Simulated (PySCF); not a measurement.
# PH2 (SMILES [PH2]): UMP2/6-31G(d) (spherical functions)

Aim: the vertical doublet–quartet gap of PH2 at UMP2/6-31G* (spherical functions), from 2 runs. 

The results are computed with PySCF 2.14.0.

6 further runs of the same task are left out: 6 set aside as unsound or not needed.

## Step 1: The molecule

The species is PH2 (3 atoms), meant as a doublet with charge 0. SMILES: `[PH2]`. The shape is that of a GFN2-xTB optimisation.

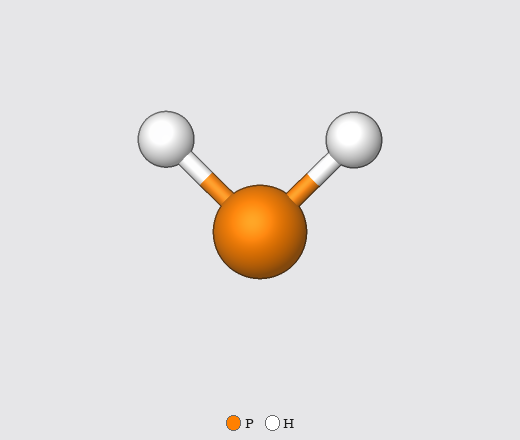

The structure, seen from a chosen angle (phosphorus orange, hydrogen white).

## Step 2: The energy at UMP2/6-31G(d) (spherical functions)

The input, start.xyz:

```xyz
3
H2P
P      0.514470    -0.302750     0.252680
H      0.111510     1.027360     0.172420
H     -0.625980    -0.724620    -0.425100
```

The input, input.py:

```python
from pyscf import gto, scf, mp

mol = gto.M(
    atom='start.xyz',
    verbose=3,
    spin=1,
    max_memory=1860,
    basis='6-31g*',
)

myscf = scf.UHF(mol)
myscf.conv_tol = 1e-10
myscf.kernel()
if not myscf.converged:
    myscf = myscf.newton().run(myscf.mo_coeff, myscf.mo_occ)

pt = mp.MP2(myscf, frozen=5).run()
energy = pt.e_tot
print('E(%s) = %.9f' % ('MP2', energy))
```

Command:

```sh
OMP_NUM_THREADS=1 python input.py
```

Standard output:

```text
converged SCF energy = -341.847939948184  <S^2> = 0.76257683  2S+1 = 2.0125375
E(UMP2) = -341.932466326356  E_corr = -0.0845263781716596
E(SCS-UMP2) = -341.936775915525  E_corr = -0.0888359673401884
E(MP2) = -341.932466326
```

Wall time 0.54 s (1 thread of Arm Neoverse V2, shared host); peak memory 0.12 GiB.

## Step 3: The quartet at the same level

The input, input.py:

```python
from pyscf import gto, mp

mol = gto.M(
    atom='''
P      0.972207    -0.572115     0.477496
H      0.210723     1.941429     0.325827
H     -1.182931    -1.369333    -0.803323
''',
    basis='6-31g*',
    max_memory=1860,
    unit='bohr',
    spin=3,
    charge=0,
    verbose=3,
)

hf = mol.UHF()
hf.conv_tol = 1e-10
hf.kernel()
if not hf.converged:
    hf = hf.newton().run(hf.mo_coeff, hf.mo_occ)

pt = mp.MP2(hf, frozen=5).run()
e_tot = pt.e_tot
print('E = %.10f Eh' % e_tot)
```

Command:

```sh
OMP_NUM_THREADS=1 python input.py
```

Standard output:

```text
WARN: HOMO 0.117614902260114 >= LUMO -0.326463438279331

converged SCF energy = -341.632864377048  <S^2> = 3.7555531  2S+1 = 4.0027756
E(UMP2) = -341.699106536024  E_corr = -0.066242158976455
E(SCS-UMP2) = -341.699741094018  E_corr = -0.0668767169697672
E = -341.6991065360 Eh
```

Run time: 0.58 s. Hardware: 1 thread of Arm Neoverse V2, shared host; peak memory 0.12 GiB.

## Step 4: Outcome

At UMP2/6-31G* (spherical functions), 5 core orbitals frozen:

| quantity | value |
| --- | --- |
| doublet: total energy | -341.93247 Eh |
| doublet: dipole moment (Hartree–Fock density) | 0.87 D |
| doublet: HOMO energy (Hartree–Fock orbitals) (highest over α and β) | -10.18 eV |
| doublet: LUMO energy (Hartree–Fock orbitals) (lowest over α and β) | 1.12 eV |
| doublet: correlation energy (5 core orbitals frozen) | -84.5 mEh |
| doublet: ⟨S²⟩ of the reference determinant | 0.763 |
| quartet: total energy | -341.69911 Eh |
| quartet: dipole moment (Hartree–Fock density) | 0.04 D |
| quartet: HOMO energy (Hartree–Fock orbitals) (highest over α and β) | -4.53 eV |
| quartet: LUMO energy (Hartree–Fock orbitals) (lowest over α and β) | -0.60 eV |
| quartet: correlation energy (5 core orbitals frozen) | -66.2 mEh |
| quartet: ⟨S²⟩ of the reference determinant | 3.756 |
| vertical energy of the quartet above the doublet | 6.350 eV |

In words: At this shape the quartet lies 6.35 eV (146 kcal/mol) above the doublet.
